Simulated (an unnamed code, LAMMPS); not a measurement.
# Amorphous Ga2O3 (100 atoms): a short ab initio trajectory, part 3 of 3

How do the atoms of amorphous Ga2O3 (100 atoms) move, and what local order do they keep?

unnamed code; Kohn-Sham DFT, PBE, PAW (set soft_2), plane waves.

The cell: 40 Ga and 60 O. The quench rate of 200 K/ps is orders of magnitude faster than experiment. The network of bonds at the start is that of the classical potential that made the cell. The Brillouin zone is sampled at Γ only, in a cell whose shortest periodic width is 10 Å.

So far. Step 4 (Dynamics at 300 K): Over the second half of 186 fs the temperature averages 304 K, rising from about 287 to 318 K (means over the first and last quarter of that half). The conserved energy stays within 0.035 meV/atom, peak to peak. From first frame to last Ga has the largest mean square displacement, 0.083 Å² at the end; the farthest move is 0.74 Å. The count of bonds goes from 228 in the first frame to 214 in the last, by one set of cutoffs: 16 pairs passed out of them and 2 came within.

## Step 6: Single point at the last frame

The last frame is solved again with fuller output, to read the electronic structure of a thermally displaced geometry.

input.yaml

```yaml
crystal:
  lattice:
    - [10.05578, 0.0, 0.0]
    - [0.0, 10.05578, 0.0]
    - [0.0, 0.0, 10.05578]
  atoms:
    - { symbol: Ga, position: [0.55366, 0.07863, 0.0307] }
    - { symbol: Ga, position: [0.78771, 0.87396, 0.64438] }
    - { symbol: Ga, position: [0.93118, 0.33928, 0.68056] }
    - { symbol: Ga, position: [0.51797, 0.48641, 0.03306] }
    - { symbol: Ga, position: [0.74911, 0.55229, 0.75963] }
    - { symbol: Ga, position: [0.99213, 0.11137, 0.90904] }
    - { symbol: Ga, position: [0.44482, 0.32331, 0.81075] }
    - { symbol: Ga, position: [0.28815, 0.72634, 0.40945] }
    - { symbol: Ga, position: [0.9898, 0.47598, 0.01005] }
    - { symbol: Ga, position: [0.16282, 0.82932, 0.13683] }
    - { symbol: Ga, position: [0.50953, 0.95252, 0.60031] }
    - { symbol: Ga, position: [0.69884, 0.11559, 0.77278] }
    - { symbol: Ga, position: [0.75791, 0.32034, 0.96329] }
    - { symbol: Ga, position: [0.80911, 0.33242, 0.27106] }
    - { symbol: Ga, position: [0.81426, 0.10706, 0.42887] }
    - { symbol: Ga, position: [0.02804, 0.07428, 0.64762] }
    - { symbol: Ga, position: [0.0299, 0.53983, 0.30854] }
    - { symbol: Ga, position: [0.58459, 0.69281, 0.4016] }
    - { symbol: Ga, position: [0.34413, 0.15899, 0.58695] }
    - { symbol: Ga, position: [0.27959, 0.03861, 0.89958] }
    - { symbol: Ga, position: [0.95651, 0.78868, 0.89947] }
    - { symbol: Ga, position: [0.243, 0.61531, 0.91367] }
    - { symbol: Ga, position: [0.11307, 0.24119, 0.15003] }
    - { symbol: Ga, position: [0.76625, 0.64938, 0.16224] }
    - { symbol: Ga, position: [0.98951, 0.82549, 0.39808] }
    - { symbol: Ga, position: [0.30162, 0.45197, 0.51269] }
    - { symbol: Ga, position: [0.86334, 0.92651, 0.14876] }
    - { symbol: Ga, position: [0.21926, 0.84444, 0.68967] }
    - { symbol: Ga, position: [0.44699, 0.63814, 0.6685] }
    - { symbol: Ga, position: [0.07945, 0.58987, 0.64044] }
    - { symbol: Ga, position: [0.44862, 0.79828, 0.12661] }
    - { symbol: Ga, position: [0.81812, 0.57417, 0.48723] }
    - { symbol: Ga, position: [0.07299, 0.28521, 0.43473] }
    - { symbol: Ga, position: [0.29687, 0.51571, 0.21137] }
    - { symbol: Ga, position: [0.42889, 0.25238, 0.27598] }
    - { symbol: Ga, position: [0.18314, 0.33, 0.85599] }
    - { symbol: Ga, position: [0.64978, 0.77681, 0.90913] }
    - { symbol: Ga, position: [0.59125, 0.00389, 0.34069] }
    - { symbol: Ga, position: [0.2433, 0.00851, 0.36071] }
    - { symbol: Ga, position: [0.61476, 0.32595, 0.56313] }
    - { symbol: O, position: [0.14315, 0.41732, 0.1149] }
    - { symbol: O, position: [0.0656, 0.94514, 0.26283] }
    - { symbol: O, position: [0.16914, 0.18052, 0.97977] }
    - { symbol: O, position: [0.97667, 0.9618, 0.00841] }
    - { symbol: O, position: [0.97976, 0.23518, 0.27153] }
    - { symbol: O, position: [0.70619, 0.57586, 0.32871] }
    - { symbol: O, position: [0.94311, 0.28237, 0.00051] }
    - { symbol: O, position: [0.35538, 0.99109, 0.69345] }
    - { symbol: O, position: [0.15573, 0.13182, 0.50863] }
    - { symbol: O, position: [0.19492, 0.41465, 0.35948] }
    - { symbol: O, position: [0.5293, 0.11841, 0.20799] }
    - { symbol: O, position: [0.55195, 0.19218, 0.67381] }
    - { symbol: O, position: [0.69775, 0.26221, 0.41304] }
    - { symbol: O, position: [0.58233, 0.63851, 0.80702] }
    - { symbol: O, position: [0.35762, 0.63522, 0.06946] }
    - { symbol: O, position: [0.91031, 0.42493, 0.40709] }
    - { symbol: O, position: [0.91921, 0.21066, 0.54358] }
    - { symbol: O, position: [0.03535, 0.22711, 0.77118] }
    - { symbol: O, position: [0.81702, 0.75013, 0.78504] }
    - { symbol: O, position: [0.33661, 0.72029, 0.79493] }
    - { symbol: O, position: [0.47204, 0.77694, 0.54322] }
    - { symbol: O, position: [0.3342, 0.44647, 0.90923] }
    - { symbol: O, position: [0.41289, 0.58982, 0.35734] }
    - { symbol: O, position: [0.2831, 0.909, 0.01829] }
    - { symbol: O, position: [0.6666, 0.01264, 0.51027] }
    - { symbol: O, position: [0.00311, 0.65579, 0.46779] }
    - { symbol: O, position: [0.25537, 0.16683, 0.25701] }
    - { symbol: O, position: [0.80291, 0.7915, 0.02718] }
    - { symbol: O, position: [0.29397, 0.2565, 0.73064] }
    - { symbol: O, position: [0.16293, 0.6601, 0.27318] }
    - { symbol: O, position: [0.71524, 0.13333, 0.96439] }
    - { symbol: O, position: [0.77659, 0.03931, 0.26293] }
    - { symbol: O, position: [0.12895, 0.99319, 0.78814] }
    - { symbol: O, position: [0.90176, 0.52217, 0.65983] }
    - { symbol: O, position: [0.42737, 0.15235, 0.92138] }
    - { symbol: O, position: [0.06499, 0.75283, 0.74128] }
    - { symbol: O, position: [0.09821, 0.70268, 0.00901] }
    - { symbol: O, position: [0.18455, 0.87058, 0.49765] }
    [... 16 atom lines left out ...]
    - { symbol: O, position: [0.91109, 0.52686, 0.16542] }
    - { symbol: O, position: [0.65571, 0.50261, 0.58524] }
    - { symbol: O, position: [0.75989, 0.29406, 0.739] }
    - { symbol: O, position: [0.42687, 0.46363, 0.65435] }
    - { symbol: O, position: [0.54532, 0.89664, 0.00621] }
    - { symbol: O, position: [0.42767, 0.38985, 0.16809] }
kpoints:
  mp_grid: { grid: [1, 1, 1] }
hamiltonian:
  xc: pbe
scf:
  occupations: { method: fixed }
output:
  forces: true
  stress: true
  populations: intrinsic
  dos:
    method: { smearing: { sigma: 0.1 } }
    de: 0.1
    projected: { site_lists: { Ga: [Ga], O: [O] } }
  eigenvalues: true
  write_density: true
  write_potential: true
  volumetric_format: npy
```

Launch:

```
> dft run input.yaml --threads 4 --pin off --max-ram 8192MiB --backend cpu --events-out ev --progress --plain --runs-dir out
```

Numbers of over 12 decimals in the logs are rounded to 6 here.

The log of the run:

```text
[...]
Crystal: 100 atoms, lattice volume = 1016.828 Å³
Basis set: ecut = 420 eV, 19933 PW (Γ), exchange–correlation on 144×144×144 points (8 copies of the dense FFT grid, shifted against one another)
Bands: 540, of which v1, the nominal top of the filled ones, is band 440 counted from 1 (439 counted from 0)
Symmetry: 1 space group operations
[...]
k-points: 1
[...]
SCF iter   1: F=—  HF=-185378.874648 eV  |F-HF|=—  |Δ(HF+E_count)|=         —  Δρ=2.76e-3  dr2=9.43e-2  ethr=1.77e-3  ⟨swp⟩=5.0  Hψ=1616  notcnv=0  defer=98
[...]
SCF iter  10: F=-185378.862571 eV  HF=-185378.862571 eV  |F-HF|=5.36e-9  |Δ(HF+E_count)|=   2.18e-9  Δρ=9.12e-7  dr2=9.04e-9  ethr=1.14e-11  ⟨swp⟩=8.0  Hψ=3177  notcnv=0
SCF 1 converged in 10 iterations: F = -185378.862571 eV  dr2 = 9.04e-9
[...]
SCF converged after 10 iterations
Free energy (F): -185378.862571 eV
[...]
Internal energy: -185378.862571 eV  (E = F + TS)
E sigma→0 (E₀):  -185378.862571 eV
Fermi energy:    9.125464 eV
[...]
--- Forces (eV/Å), atoms counted from 1 ---
  atom   1  Ga    -0.30396252     0.53790213    -0.14631106
  atom   2  Ga     0.31263654     0.09931984     0.04461400
  atom   3  Ga    -0.78519249     0.75728499    -0.90367369
  atom   4  Ga    -0.26131920     0.31210750     0.70076758
  atom   5  Ga    -1.94287234     0.80670155     0.02735970
  atom   6  Ga    -0.58182871     0.40442969     0.56134650
  atom   7  Ga     0.84865955    -0.12428547    -0.44835304
  atom   8  Ga    -0.10768566     0.50372819     0.18885889
  atom   9  Ga    -0.05857682     0.13264030    -1.25565007
  atom  10  Ga    -0.20972774     0.25052250     0.33534629
  atom  11  Ga     0.09938421    -0.40788359     0.56070704
  atom  12  Ga     0.43559993     0.04023937     0.19589196
  atom  13  Ga     0.07881242     0.51691085    -0.18161048
  atom  14  Ga    -0.22927251     1.12669716     0.18415516
[...]
atom  99  O      0.27405660     0.04655784    -0.21408430
  atom 100  O     -0.05182760     1.14658952    -0.80716441
  max |Σ_I F_I| component: 1.35e-5 eV/Å
--- Stress (GPa, compression-positive) ---
       12.530704      -0.795397      -2.136905
       -0.795397      10.598960       0.132741
       -2.136906       0.132741      10.224778
  P = ⅓ Tr σ = 11.1181 GPa (111.181 kbar)
--- Band table (eV) ---
[...]
--- intrinsic populations: 100 sites ---
  site symbol       q [e]
     0     Ga     11.9490
     1     Ga     11.9786
     2     Ga     11.9623
[...]
99      O      6.6789
  spilling = -0.000000 (of n_electrons = 880.000000)
```

Run time: 61 s. Hardware: 4 threads of Arm Neoverse N1, shared host; peak memory 1.7 GiB.

Numbers from this run:

```yaml
free_energy: -185378.8626 eV
free_energy_per_atom: -1853.7886 eV/atom
scf_cycles: 10
pressure: 11.12 GPa
r_m_s_force_component: 0.5938 eV/Å
longest_force: 2.107 eV/Å
fermi_energy: 9.125 eV
spacing_of_highest_filled_and_lowest_empty_level: 1.673 eV
```

Neighbours are counted within 2.50 Å (O-Ga), the cutoffs taken from the dynamics.

Length of the force by element and coordination:

```csv
element,coordination,atoms,mean length of the force (eV/Å),spread,least,most
Ga,all,40,0.965,0.458,0.331,2.11
Ga,4,2,1.21,0.570,0.635,1.78
Ga,5,22,1.08,0.494,0.428,2.11
Ga,6,16,0.779,0.299,0.331,1.68
O,all,60,0.904,0.431,0.251,1.84
O,3,26,1.00,0.496,0.262,1.84
O,4,34,0.829,0.355,0.251,1.71
```

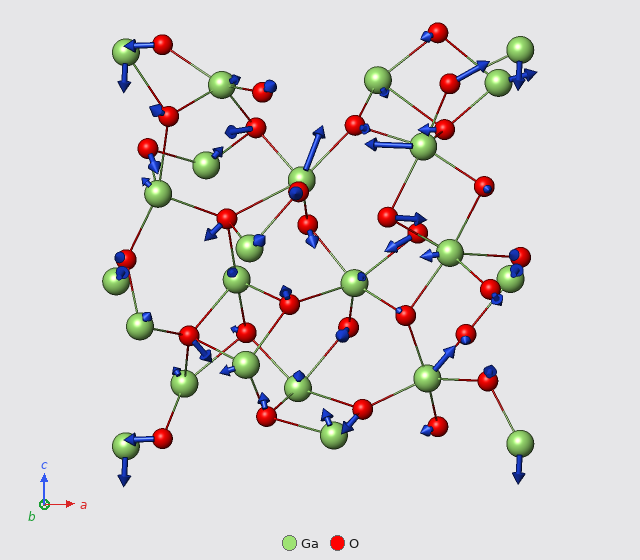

Forces as arrows; the longest in the cell is 2.11 eV/Å. Drawn is a slice 4 Å thick, seen along the normal of the ac plane. Bonds to atoms that aren't drawn are left out.

Intrinsic-atomic-orbital charges by element and coordination:

```csv
element,coordination,atoms,mean charge (e),spread,least,most
Ga,all,40,1.02,0.0221,0.981,1.08
Ga,4,2,1.06,0.013,1.05,1.08
Ga,5,22,1.03,0.0175,0.981,1.05
Ga,6,16,1.01,0.0221,0.981,1.07
O,all,60,-0.682,0.0194,-0.720,-0.646
O,3,26,-0.691,0.0168,-0.720,-0.661
O,4,34,-0.675,0.0185,-0.719,-0.646
```

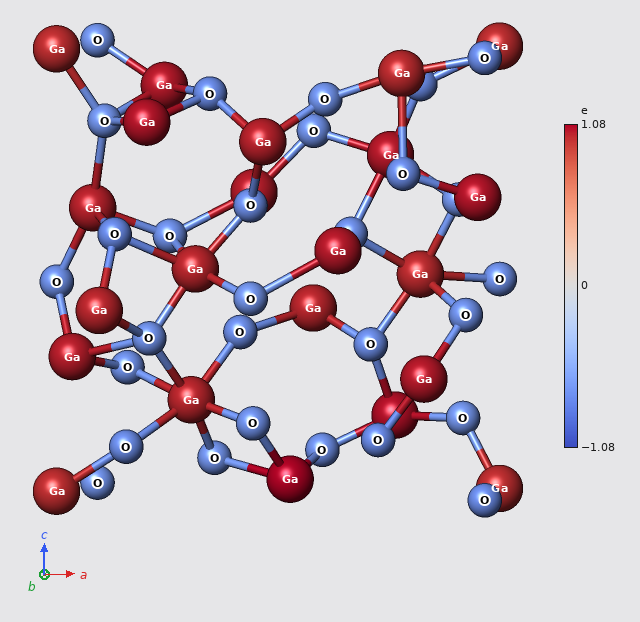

Atoms coloured by intrinsic-atomic-orbital charge. Drawn is a slice 4 Å thick, seen along the normal of the ac plane. Bonds to atoms that aren't drawn are left out.

States in the cell by windows of 1 eV, zero at the Fermi level; the larger projections on atomic orbitals stand beside the total:

```csv
from (eV),to (eV),total,O p,Ga p,O s,Ga d
-18,-17,58.9,0.3,7.6,43.1,6.4
-17,-16,5.5,0.0,0.6,4.0,0.7
-16,-14,0.0,0.0,0.0,0.0,0.0
-14,-13,277.8,5.3,0.9,1.1,270.1
-13,-12,117.3,1.5,1.3,6.1,107.9
-12,-11,4.9,0.1,0.1,0.6,4.0
-11,-8,0.0,0.0,0.0,0.0,0.0
-8,-7,15.0,9.0,0.8,0.3,0.4
-7,-6,29.7,18.3,2.1,1.1,0.7
-6,-5,33.8,22.2,3.9,1.7,0.8
-5,-4,48.2,35.0,7.5,1.9,1.0
-4,-3,47.4,37.7,6.4,1.1,0.9
-3,-2,58.6,50.0,5.3,1.0,1.1
-2,-1,71.5,65.7,2.6,0.7,1.4
-1,0,53.2,50.6,0.8,0.3,0.8
0,1,2.6,2.5,0.0,0.0,0.0
1,2,2.0,0.1,0.0,0.7,0.0
2,4,0.0,0.0,0.0,0.0,0.0
4,5,12.9,3.6,2.2,2.4,0.0
```

With fixed occupations the program's Fermi level is the highest filled level; weight inside the gap is the broadening of levels at its edges.

Between -20 and -18 eV lie 56 more states.

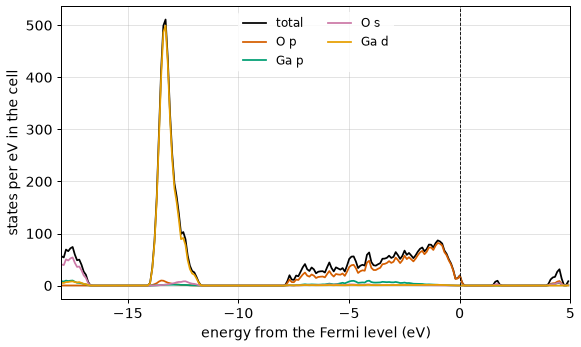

Total and projected density of states, with the broadening of the input.

The levels nearest the highest filled one (over half full), pooled over k-points and spins:

```csv
level less the highest filled one (eV),occupation
-0.424,2
-0.353,2
-0.32,2
-0.244,2
-0.0286,2
0,2
1.67,0
4.13,0
4.25,0
4.39,0
4.46,0
4.52,0
```

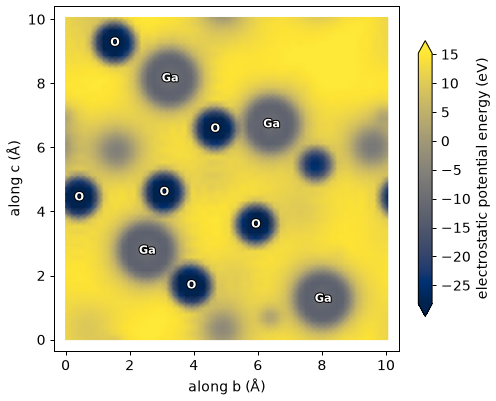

Electrostatic potential energy in the bc plane at fractional x = 0.429, with atoms of Ga and O within 0.2 Å of it. With pseudopotentials it is smooth inside the atoms' cores, unlike the true potential.

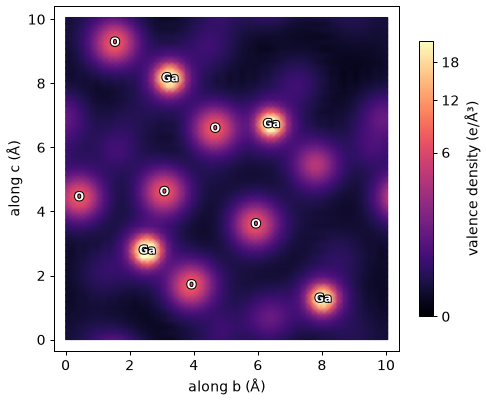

Valence density in the bc plane at fractional x = 0.429, with atoms of Ga and O within 0.2 Å of it. It is the smooth field of the valence electrons, not physical close to the nuclei. The colour scale is stretched toward low values.

Mean intrinsic-atomic-orbital charges: Ga +1.02, O -0.68 e.

The surroundings of Ga1, which has 4 bonded neighbours where the commonest count for Ga is 5, nearest first, numbered as they follow in the input and with coordinates relative to it.

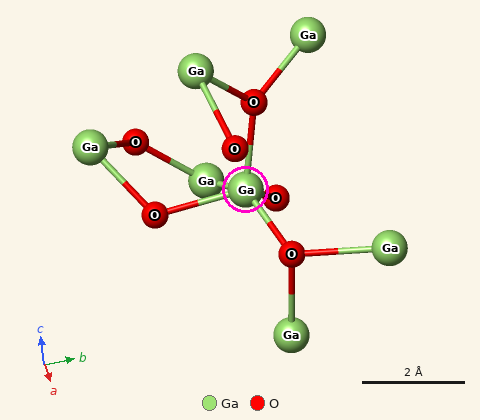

The atoms of the table, within 3.3 Å (arrows a, b, c point along x, y, z); some may hide others; the central atom is ringed.

```csv
atom,x,y,z,distance (Å),bonds,intrinsic-atomic-orbital charge (e),Fx,Fy,Fz (eV/Å)
Ga1,0.00,0.00,0.00,0.00,4,1.05,-0.30,0.54,-0.15
O75,-1.27,0.74,-1.10,1.84,3,-0.70,0.34,-0.18,0.36
O71,1.62,0.55,-0.67,1.84,3,-0.69,-0.06,-0.56,-0.82
O51,-0.24,0.40,1.78,1.84,3,-0.68,0.13,-0.30,-0.15
O99,-0.08,-1.83,-0.25,1.85,3,-0.68,0.27,0.05,-0.21
Ga12,1.46,0.37,-2.59,3.00,5,1.01,0.44,0.04,0.20
Ga20,-2.76,-0.40,-1.32,3.08,5,1.04,0.76,1.14,-0.74
Ga31,-1.06,-2.82,0.96,3.16,6,1.04,0.01,-0.38,0.46
O64,-2.72,-1.71,-0.12,3.21,3,-0.72,0.08,-1.02,1.07
Ga38,0.38,-0.75,3.12,3.23,5,1.04,-0.29,0.14,-1.16
Ga13,2.05,2.43,-0.68,3.25,6,0.99,0.08,0.52,-0.18
O72,2.24,-0.40,2.34,3.26,3,-0.68,-0.31,0.50,-0.19
Ga35,-1.25,1.75,2.47,3.27,4,1.08,-1.08,-0.94,1.05
```

The column of bonds counts only the pairs O-Ga within 2.50 Å; other neighbours, such as metal atoms beside each other in a compound, aren't counted, and periodic images can show an atom twice.

## Step 7: Results

```yaml
mean_temperature_second_half: 304.4 K
temperature_swing_second_half: 19.26 K
slope_of_the_conserved_energy_against_time_by_least_squares: 0.0139 meV/atom/ps
free_energy_per_atom: -1853.7886 eV/atom
pressure: 11.12 GPa
r_m_s_force_component: 0.5938 eV/Å
spacing_of_highest_filled_and_lowest_empty_level: 1.673 eV
wall_time_of_the_3_dft_runs: 56 min
```

In words: Over the second half of 186 fs the temperature averages 304 K, rising from about 287 to 318 K (means over the first and last quarter of that half). The conserved energy stays within 0.035 meV/atom, peak to peak. The count of bonds goes from 228 in the first frame to 214 in the last, by one set of cutoffs: 16 pairs passed out of them and 2 came within. The run spans 0.19 ps, too short for its means to be equilibrium values. Counting bonds as in the table, 55 % of Ga atoms have 5 and 57 % of O atoms have 4 bonded neighbours. 0 % of the oxygens bridge two formers (Ga) and 0 % are non-bridging; 43 % join three; 57 % join four. Between filled and empty levels lie 1.67 eV (at Γ alone); a semilocal functional tends to put such gaps too low. In a disordered cell it changes from sample to sample, and tail or defect levels can set it.

What to keep in mind: The network of bonds at the start is that of the classical potential that made the cell; in DFT 16 of its 228 bonded pairs passed out of the cutoffs and 2 came within them. The pressure of 11 GPa is that of one thermal frame at a volume set beforehand, without the kinetic term.

Calculation beside experiment:

```csv
quantity,measured,this cell,difference,method of the measurement
optical gap,4.98 eV,1.67 eV,-3.31 eV,"UV-vis transmittance, Tauc plot"
```

The network comes from the model that made the cell; in DFT 16 of its 228 bonded pairs passed out of the cutoffs and 2 came within them. An optical gap and a spacing of Kohn–Sham levels are different quantities.

[Logs are printed without paths, hosts, clocks, repeated set-up lines and the standing remarks that a program may print on its own settings, such as how far it seeks lower states.]

[Hosts, paths, dates, database ids (printed as entryN), source tags and the programs' standing remarks are cut or masked in the printed files.]
